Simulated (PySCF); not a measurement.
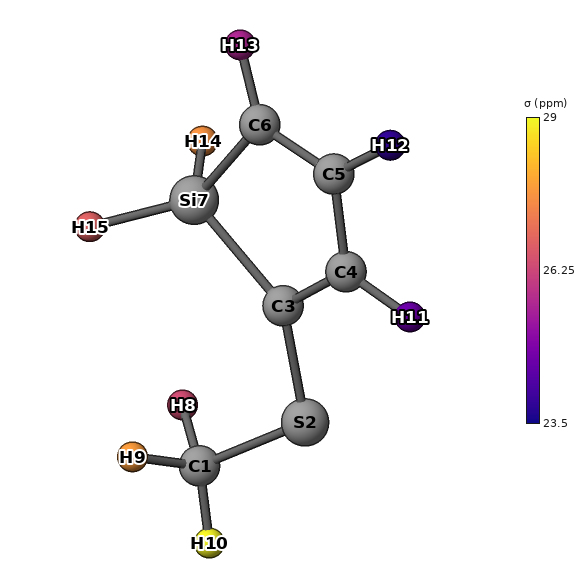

Atoms are coloured by their isotropic NMR shieldings (H only, the others grey). Geometry: a frame of a GFN2-xTB molecular-dynamics simulation, not a minimum. Method: GIAO PBE0/pcSseg-1 NMR shielding, non-relativistic, gas phase (PySCF 2.14.0).

### Which H atom is the most shielded (lowest chemical shift)?

H10 (28.91 ppm).

### Which H atom is the least shielded (highest chemical shift)?

H12 (23.87 ppm).

### How wide is the range of H shifts?

5.04 ppm.

List the isotropic NMR shieldings of the H atoms.

| atom | σ (ppm) |
| --- | --- |
| H8 | 26.37 |
| H9 | 27.73 |
| H10 | 28.91 |
| H11 | 24.64 |
| H12 | 23.87 |
| H13 | 25.65 |
| H14 | 27.59 |
| H15 | 26.76 |

Timing: the PBE0/pcSseg-1 NMR shielding run behind this (15 atoms in its input) needed 63 s (wall time) on one thread (processor not recorded).
